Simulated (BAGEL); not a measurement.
**singlet [SiN2H5]+: levels of theory compared**

Wanted: a comparison of 5 runs (HF/3-21G, B3LYP/6-31G*, B3LYP/def2-SVPD, PBE0/def2-SVPD, RI-MP2/def2-SVPD) of singlet [SiN2H5]+. 

Program for the calculation: BAGEL 1.2.2.

2 further runs of the same task are left out: 2 set aside as unsound or not needed.

### 1 The structure to begin with

[SiN2H5]+ has 8 atoms, charge +1, and is taken as a singlet. As SMILES of the parent species, `N[SiH]N`. Geometry: relaxed at PBE0-D4/def2-TZVP. This is one conformer, not always the lowest. That shape belongs to the parent species and isn't relaxed for this state.

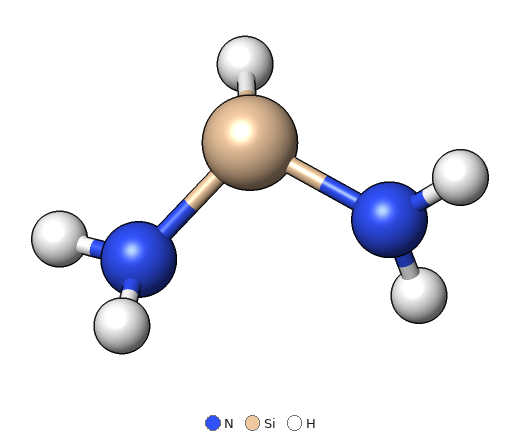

The structure, seen from a chosen angle (nitrogen blue, silicon light orange, hydrogen white).

### 2 The energy at HF/3-21G (density fitting with qzvpp-jkfit) (run 1)

Contents of calc.json:

```json
{ "bagel": [

{
  "title": "molecule",
  "basis": "3-21g",
  "df_basis": "qzvpp-jkfit",
  "angstrom": true,
  "geometry": [
    { "atom": "N", "xyz": [   -1.027000,    0.622100,   -0.768300 ] },
    { "atom": "Si", "xyz": [    0.527700,    0.579900,   -0.050700 ] },
    { "atom": "N", "xyz": [    0.789500,   -1.052600,    0.425100 ] },
    { "atom": "H", "xyz": [   -1.817900,    0.144500,   -0.364600 ] },
    { "atom": "H", "xyz": [   -1.296600,    1.349400,   -1.406800 ] },
    { "atom": "H", "xyz": [    0.716400,    1.354100,    1.225100 ] },
    { "atom": "H", "xyz": [    0.730800,   -1.794000,   -0.255200 ] },
    { "atom": "H", "xyz": [    1.468900,   -1.260500,    1.139500 ] }
  ]
},
{ "title": "hf", "charge": 1 },
{ "title": "print", "file": "orbitals.molden", "orbitals": true }

]}
```

Started as:

```console
$ BAGEL_NUM_THREADS=1 BAGEL calc.json > calc.out
```

The program printed:

```text
* using 1 threads per process

  ===============================================================
  ===============================================================

  *** Geometry ***

  { "atom" : "N", "xyz" : [     -1.940749,      1.175599,     -1.451877 ] },
  { "atom" : "Si", "xyz" : [      0.997208,      1.095852,     -0.095809 ] },
  { "atom" : "N", "xyz" : [      1.491939,     -1.989126,      0.803323 ] },
  { "atom" : "H", "xyz" : [     -3.435333,      0.273065,     -0.688994 ] },
  { "atom" : "H", "xyz" : [     -2.450219,      2.549996,     -2.658467 ] },
  { "atom" : "H", "xyz" : [      1.353800,      2.558878,      2.315103 ] },
  { "atom" : "H", "xyz" : [      1.381012,     -3.390169,     -0.482258 ] },
  { "atom" : "H", "xyz" : [      2.775819,     -2.382000,      2.153343 ] },

  Number of auxiliary basis functions:      372

  Since a DF basis is specified, we compute 2- and 3-index integrals:
    o Being stored without compression. Storage requirement is 0.005 GB

  Number of basis functions:       41
  Number of electrons      :       33

    * METHOD: MOLECULE                             0.09

  *** RHF ***

  === Nuclear Repulsion ===
   111.0287109078

      * DIIS with orbital gradients will be used.

  === RHF iteration (3-21g) ===
      0       -398.20093860          0.03346139           0.01
      1       -398.30498545          0.02019187           0.01
      2       -398.35052034          0.00186380           0.01
      3       -398.35127672          0.00091297           0.01
      4       -398.35138924          0.00019402           0.01
      5       -398.35140776          0.00005742           0.01
      6       -398.35140957          0.00001673           0.01
      7       -398.35140974          0.00000383           0.01
      8       -398.35140975          0.00000151           0.01
      9       -398.35140975          0.00000065           0.01
     10       -398.35140975          0.00000023           0.01
     11       -398.35140975          0.00000010           0.01
     12       -398.35140975          0.00000004           0.01
     13       -398.35140975          0.00000001           0.01
     14       -398.35140975          0.00000000           0.01
    * SCF iteration converged.

    * Permanent dipole moment:
           (   -0.810917,    -0.431863,     0.245398) a.u.

    * METHOD: HF                                   0.26

    * METHOD: PRINT                                0.01

  ===============================================================
```

Run time: 0.48 s. Hardware: 1 thread of Arm Neoverse V1, shared host.

### 3 A single-point energy at B3LYP/6-31G(d) (density fitting with qzvpp-jkfit, spherical functions) (run 2)

Contents of job.json:

```json
{ "bagel": [

{
  "title": "molecule",
  "basis": "6-31gs.json",
  "df_basis": "qzvpp-jkfit",
  "angstrom": "true",
  "geometry": [
    { "atom": "N", "xyz": [   -1.027000,    0.622100,   -0.768300 ] },
    { "atom": "Si", "xyz": [    0.527700,    0.579900,   -0.050700 ] },
    { "atom": "N", "xyz": [    0.789500,   -1.052600,    0.425100 ] },
    { "atom": "H", "xyz": [   -1.817900,    0.144500,   -0.364600 ] },
    { "atom": "H", "xyz": [   -1.296600,    1.349400,   -1.406800 ] },
    { "atom": "H", "xyz": [    0.716400,    1.354100,    1.225100 ] },
    { "atom": "H", "xyz": [    0.730800,   -1.794000,   -0.255200 ] },
    { "atom": "H", "xyz": [    1.468900,   -1.260500,    1.139500 ] }
  ]
},
{ "title": "ks", "xc_func": "b3lyp", "charge": 1 },
{ "title": "print", "file": "orbitals.molden", "orbitals": "true" }

]}
```

The basis set 6-31G* is read from a file made from the Basis Set Exchange's data (not shown).

Started as:

```console
$ BAGEL_NUM_THREADS=1 BAGEL job.json > job.out
```

The program printed:

```text
* using 1 threads per process

  ===============================================================
  ===============================================================

  *** Geometry ***

  { "atom" : "N", "xyz" : [     -1.940749,      1.175599,     -1.451877 ] },
  { "atom" : "Si", "xyz" : [      0.997208,      1.095852,     -0.095809 ] },
  { "atom" : "N", "xyz" : [      1.491939,     -1.989126,      0.803323 ] },
  { "atom" : "H", "xyz" : [     -3.435333,      0.273065,     -0.688994 ] },
  { "atom" : "H", "xyz" : [     -2.450219,      2.549996,     -2.658467 ] },
  { "atom" : "H", "xyz" : [      1.353800,      2.558878,      2.315103 ] },
  { "atom" : "H", "xyz" : [      1.381012,     -3.390169,     -0.482258 ] },
  { "atom" : "H", "xyz" : [      2.775819,     -2.382000,      2.153343 ] },

  Number of auxiliary basis functions:      372

  Since a DF basis is specified, we compute 2- and 3-index integrals:
    o Being stored without compression. Storage requirement is 0.009 GB

  Number of basis functions:       56
  Number of electrons      :       33

    * METHOD: MOLECULE                             0.12

  *** Kohn-Sham DFT ***

    * Removing 13387 points whose weight is below 1.00e-10
    * Grid points: 105861

  === Nuclear Repulsion ===
   111.0287109078

       - DIIS with orbital gradients will be used.

  === KS iteration (b3lyp / 6-31gs.json) ===
      0       -383.89119946          0.16571058           0.20
      1       -388.29808432          0.12797955           0.19
      2       -391.57412685          0.15321073           0.19
      3       -401.05702935          0.05014305           0.19
      4       -401.22273859          0.04633907           0.20
      5       -401.56901777          0.02694473           0.19
      6       -401.67726771          0.01577253           0.19
      7       -401.71943095          0.00774896           0.19
      8       -401.73339760          0.00093528           0.19
      9       -401.73362675          0.00016646           0.19
     10       -401.73363317          0.00012711           0.19
     11       -401.73363721          0.00001783           0.19
     12       -401.73363729          0.00000858           0.19
     13       -401.73363731          0.00000179           0.19
     14       -401.73363731          0.00000064           0.19
     15       -401.73363731          0.00000027           0.19
     16       -401.73363731          0.00000007           0.19
     17       -401.73363731          0.00000003           0.19
     18       -401.73363731          0.00000001           0.19
     19       -401.73363731          0.00000000           0.19
    * SCF iteration converged.

    * Permanent dipole moment:
           (   -0.469053,    -0.155134,     0.117762) a.u.

    * METHOD: KS                                   4.32

    * METHOD: PRINT                                0.01

  ===============================================================
```

Run time: 4.8 s. Hardware: 1 thread of Arm Neoverse V1, shared host; peak memory 0.3 GiB.

Runs 3 to 4 aren't shown in full; the table further down has their settings and results.

### 4 A single-point energy at RI-MP2/def2-SVPD (density fitting with qzvpp-jkfit) (run 5)

Contents of job.json:

```json
{ "bagel" : [

{
  "title" : "molecule",
  "basis" : "def2-svpd.json",
  "df_basis" : "qzvpp-jkfit",
  "angstrom" : true,
  "geometry" : [
    { "atom" : "N", "xyz" : [      -1.027000,       0.622100,      -0.768300 ] },
    { "atom" : "Si", "xyz" : [       0.527700,       0.579900,      -0.050700 ] },
    { "atom" : "N", "xyz" : [       0.789500,      -1.052600,       0.425100 ] },
    { "atom" : "H", "xyz" : [      -1.817900,       0.144500,      -0.364600 ] },
    { "atom" : "H", "xyz" : [      -1.296600,       1.349400,      -1.406800 ] },
    { "atom" : "H", "xyz" : [       0.716400,       1.354100,       1.225100 ] },
    { "atom" : "H", "xyz" : [       0.730800,      -1.794000,      -0.255200 ] },
    { "atom" : "H", "xyz" : [       1.468900,      -1.260500,       1.139500 ] }
  ]
},

{
  "title" : "hf",
  "charge" : 1
},

{
  "title" : "mp2",
  "charge" : 1,
  "ncore" : 7
}

]}
```

The basis set def2-SVPD is read from a file made from the Basis Set Exchange's data (not shown).

Started as:

```console
$ BAGEL_NUM_THREADS=1 BAGEL job.json > job.out
```

The program printed:

```text
* using 1 threads per process

  ===============================================================
  ===============================================================

  *** Geometry ***

  { "atom" : "N", "xyz" : [     -1.940749,      1.175599,     -1.451877 ] },
  { "atom" : "Si", "xyz" : [      0.997208,      1.095852,     -0.095809 ] },
  { "atom" : "N", "xyz" : [      1.491939,     -1.989126,      0.803323 ] },
[... 4 lines of this table left out ...]
  { "atom" : "H", "xyz" : [      2.775819,     -2.382000,      2.153343 ] },

  Number of auxiliary basis functions:      372

  Since a DF basis is specified, we compute 2- and 3-index integrals:
    o Being stored without compression. Storage requirement is 0.032 GB

  Number of basis functions:      104
  Number of electrons      :       33

    * METHOD: MOLECULE                             0.15

  *** RHF ***

  === Nuclear Repulsion ===
   111.0287109078

      * DIIS with orbital gradients will be used.

  === RHF iteration (def2-svpd.json) ===
      0       -400.08005809          0.02103210           0.04
      1       -400.23812098          0.01520144           0.04
      2       -400.32808127          0.00158676           0.04
[... 12 lines of this table left out ...]
     15       -400.32999635          0.00000000           0.04
    * SCF iteration converged.

    * Permanent dipole moment:
           (   -0.651972,    -0.421778,     0.239447) a.u.

    * METHOD: HF                                   0.78

  *** RHF ***

  === Nuclear Repulsion ===
   111.0287109078

      * DIIS with orbital gradients will be used.

  === RHF iteration (def2-svpd.json) ===
      0       -400.32999635          0.00000000           0.04
    * SCF iteration converged.

    * Permanent dipole moment:
           (   -0.651972,    -0.421778,     0.239447) a.u.

  === DF-MP2 calculation ===

    * freezing 7 orbitals
    * 3-index integral transformation done
    * assembly done

      MP2 correlation energy:   -0.4557673904      0.03

      MP2 total energy:       -400.7857637405

    * METHOD: MP2                                  0.12

  ===============================================================
```

Wall time 1.2 s (1 thread of Arm Neoverse V1, shared host); peak memory 0.11 GiB.

### 5 Overview of the runs

```csv
run,level,frozen core orbitals,energy (Eh),HOMO energy (eV),LUMO energy (eV),HOMO–LUMO gap (eV),wall time
1,HF/3-21G (density fitting with qzvpp-jkfit),–,-398.351410,-16.41,-6.14,10.27,0.48 s
2,"B3LYP/6-31G* (density fitting with qzvpp-jkfit, spherical functions)",–,-401.733637,-13.03,-9.48,3.56,4.8 s
3,B3LYP/def2-SVPD (density fitting with qzvpp-jkfit),–,-401.602038,-13.31,-9.62,3.70,7.5 s
4,PBE0/def2-SVPD (density fitting with qzvpp-jkfit),–,-401.327275,-13.56,-9.38,4.18,7.2 s
5,RI-MP2/def2-SVPD (density fitting with qzvpp-jkfit),7,-400.785764,–,–,–,1.2 s
```

### 6 Outcome

| quantity | value |
| --- | --- |
| run 5: total energy | -400.78576 Eh |
| run 5: correlation energy (7 core orbitals frozen) | -455.8 mEh |

Over runs 1, 2, 3, 4 the HOMO–LUMO gap runs from 3.56 eV (B3LYP/6-31G*) to 10.27 eV (HF/3-21G). The two ends differ in method and basis. Totals of different functionals can't be ranked against each other. All runs together took 21 s, the longest 7.5 s.
